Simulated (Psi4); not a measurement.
# H2 (charge −1): single-point calculation

System: H2, charge −1, multiplicity 2.
Method: M06-L/aug-cc-pVTZ, UKS (Psi4 1.11).

The run did not end well. The geometry is that of the parent species in another charge or spin state. The geometry comes from this level: PBE0-D4/def2-TZVP.

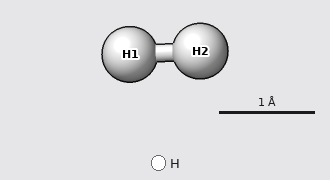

Fig. 1: The structure (ball-and-stick view, seen at a tilt; atoms are numbered from 1 in the order of the input).

Input file (h2.py)
```python
import psi4

psi4.set_memory(1600000000)
psi4.set_num_threads(1)
psi4.core.set_output_file('psi4.out', False)

geom = psi4.geometry("""
-1 2
H      0.60338955    -0.18746083     0.31274967
H     -0.60338955     0.18746083    -0.31274967
units bohr
symmetry c1
no_reorient
no_com
""")

options = {'reference': 'uks', 'puream': True, 'e_convergence': 1e-09, 'd_convergence': 1e-06, 'scf_type': 'pk', 'dft_radial_points': 99, 'dft_spherical_points': 590, 'maxiter': 150, 'orbital_optimizer_package': 'ooo'}
psi4.set_options(options)

result, w = psi4.energy("m06-l/aug-cc-pVTZ", molecule=geom, return_wfn=True)
psi4.oeprop(w, "WIBERG_LOWDIN_INDICES", "DIPOLE", "MAYER_INDICES")
print(f'm06-l/aug-cc-pVTZ energy: {result:.10f} Eh')
```

Run on 1 thread of AMD EPYC (Zen 5), 32 GiB of memory available, shared host.

Command:
```bash
python h2.py
```

Log
```
=> Loading Basis Set <=

    Name: AUG-CC-PVTZ
    Role: ORBITAL
    Keyword: BASIS

         ---------------------------------------------------------
                                   SCF
                              UKS Reference
                        1 Threads,   1525 MiB Core
         ---------------------------------------------------------

  ==> Geometry <==

    Molecular point group: c1
    Full point group: D_inf_h

    Geometry (in Bohr), charge = -1, multiplicity = 2:

       Center              X                  Y                   Z               Mass
    ------------   -----------------  -----------------  -----------------  -----------------
         H            0.603389550000    -0.187460830000     0.312749670000     1.007825032230
         H           -0.603389550000     0.187460830000    -0.312749670000     1.007825032230

  Running in c1 symmetry.

  Rotational constants: A = ************  B =     60.08886  C =     60.08886 [cm^-1]
  Rotational constants: A = ************  B = 1801418.78914  C = 1801418.78914 [MHz]
  Nuclear repulsion =    0.709214244738328

  Charge       = -1
  Multiplicity = 2
  Electrons    = 3
  Nalpha       = 2
  Nbeta        = 1

  ==> Algorithm <==

  SCF Algorithm Type is PK.
  DIIS enabled.
  MOM disabled.
  Fractional occupation disabled.
  Guess Type is SAD.
  Energy threshold   = 1.00e-09
  Density threshold  = 1.00e-06
  Integral threshold = 1.00e-12

  ==> Primary Basis <==

  Basis Set: AUG-CC-PVTZ
    Blend: AUG-CC-PVTZ
    Number of shells: 18
    Number of basis functions: 46
    Number of Cartesian functions: 50
    Spherical Harmonics?: true
    Max angular momentum: 2

  ==> DFT Potential <==

   => LibXC <=

    Version 7.1.2

   => Composite Functional: M06-L <=

    M06-L Meta-GGA XC Functional

    Deriv               =              1
    GGA                 =           TRUE
    Meta                =           TRUE

    Exchange Hybrid     =          FALSE
    MP2 Hybrid          =          FALSE

   => Exchange Functionals <=

    1.0000   XC_MGGA_X_M06_L

   => Correlation Functionals <=

    1.0000   XC_MGGA_C_M06_L

   => LibXC Density Thresholds  <==

    XC_MGGA_C_M06_L:  1.00E-12
    XC_MGGA_X_M06_L:  1.00E-15

   => Molecular Quadrature <=

    Radial Scheme          =       TREUTLER
    Pruning Scheme         =           NONE
    Nuclear Scheme         =       TREUTLER

    Blocking Scheme        =         OCTREE
    BS radius alpha        =              1
    Pruning alpha          =              1
    Radial Points          =             99
    Spherical Points       =            590
    Total Points           =         114122
    Total Blocks           =            892
    Max Points             =            256
    Max Functions          =             46
    Weights Tolerance      =       1.00E-15

  ==> Integral Setup <==

  Using in-core PK algorithm.
   Calculation information:
      Number of atoms:                   2
      Number of AO shells:              18
      Number of primitives:             22
      Number of atomic orbitals:        50
      Number of basis functions:        46

      Integral cutoff                 1.00e-12
      Number of threads:                 1

  Performing in-core PK
  Using 1169642 doubles for integral storage.
  We computed 14706 shell quartets total.
  Whereas there are 14706 unique shell quartets.

  ==> DiskJK: Disk-Based J/K Matrices <==

    J tasked:                  Yes
    K tasked:                   No
    wK tasked:                  No
    Memory [MiB]:              751
    Schwarz Cutoff:          1E-12

  Cached 100.0% of DFT collocation blocks in 0.384 [GiB].

  Minimum eigenvalue in the overlap matrix is 5.5827386722E-05.
  Reciprocal condition number of the overlap matrix is 1.1170909160E-05.
    Using symmetric orthogonalization.

  ==> Pre-Iterations <==

  SCF Guess: Superposition of Atomic Densities via on-the-fly atomic UHF (no occupation information).

   -------------------------
    Irrep   Nso     Nmo
   -------------------------
     A         46      46
   -------------------------
    Total      46      46
   -------------------------

  ==> Iterations <==

                        Total Energy        Delta E     RMS |[F,P]|

   @UKS iter SAD:    -0.92849153400465   -9.28492e-01   0.00000e+00
   @UKS iter   1:    -1.00723600531789   -1.00724e+00   4.85531e-03 ADIIS+DIIS
   @UKS iter   2:    -1.10701072542557   -9.97747e-02   2.93773e-03 EDIIS+DIIS
   @UKS iter   3:    -1.12688242745614   -1.98717e-02   6.84591e-04 ADIIS+DIIS
   @UKS iter   4:    -1.12688242745614    0.00000e+00   2.59027e-03 ADIIS+DIIS
   @UKS iter   5:    -1.12688242745614    0.00000e+00   2.48326e-03 ADIIS+DIIS
   @UKS iter   6:    -1.12688242745614    0.00000e+00   2.47265e-03 ADIIS+DIIS
   @UKS iter   7:    -1.12688242745614    0.00000e+00   2.46872e-03 ADIIS+DIIS
   @UKS iter   8:    -1.12688242745614    0.00000e+00   2.46670e-03 ADIIS+DIIS
   @UKS iter   9:    -1.12688242745614    0.00000e+00   2.46546e-03 ADIIS+DIIS
[... 131 lines of further cycles ...]
   @UKS iter 141:    -1.12688242745614    0.00000e+00   6.73391e-04 ODA
   @UKS iter 142:    -1.12688242745614    0.00000e+00   6.73391e-04 ODA
   @UKS iter 143:    -1.12688242745614    0.00000e+00   6.73391e-04 ODA
   @UKS iter 144:    -1.12688242745614    0.00000e+00   6.73391e-04 ODA
   @UKS iter 145:    -1.12688242745614    0.00000e+00   6.73391e-04 ODA
   @UKS iter 146:    -1.12688242745614    0.00000e+00   6.73391e-04 ODA
   @UKS iter 147:    -1.12688242745614    0.00000e+00   6.73391e-04 ODA
   @UKS iter 148:    -1.12688242745614    0.00000e+00   6.73391e-04 ODA
   @UKS iter 149:    -1.12688242745614    0.00000e+00   6.73391e-04 ODA
   @UKS iter 150:    -1.12688242745614    0.00000e+00   6.73391e-04 ODA
```

Standard output
```
0 = |0.000000e+00| < 1.000000e-09 && 6.733910e-04 < 1.000000e-06
RuntimeError:
Fatal Error: SCF did not converge and FAIL_ON_MAXITER is set to true.
```

Outcome

| quantity | value |
| --- | --- |
| outcome | not converged |
| wall time | 1.7 min |
| peak memory | 0.57 GiB |

The run did not converge: “Fatal Error: SCF did not converge and FAIL_ON_MAXITER is set to true.” Its last values are not results.
